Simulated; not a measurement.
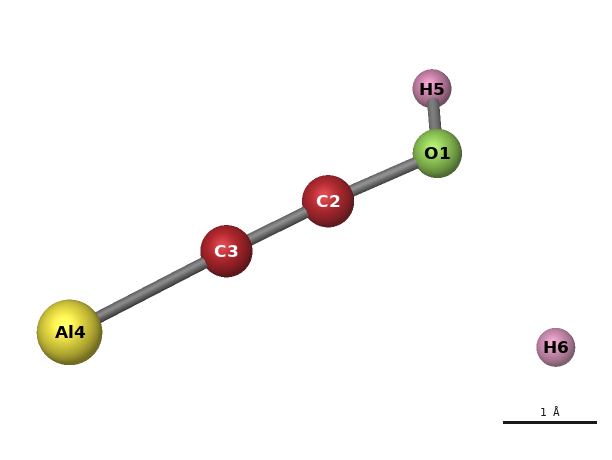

The atoms are numbered. Charge 0, doublet. The geometry was computed by an optimisation with PBE-D4/def2-SVP. No frequency run is at hand to confirm it as a minimum.

Give these bond angles: C2–O1–H5, O1–C2–C3, C2–C3–Al4.

| angle | degrees |
| --- | --- |
| C2–O1–H5 | 110.2 |
| O1–C2–C3 | 176.7 |
| C2–C3–Al4 | 178.4 |

The run behind this (6 atoms in its input) needed 29 s (wall time) on 2 threads of Arm Neoverse V2. The host was shared, and the program was a development build.
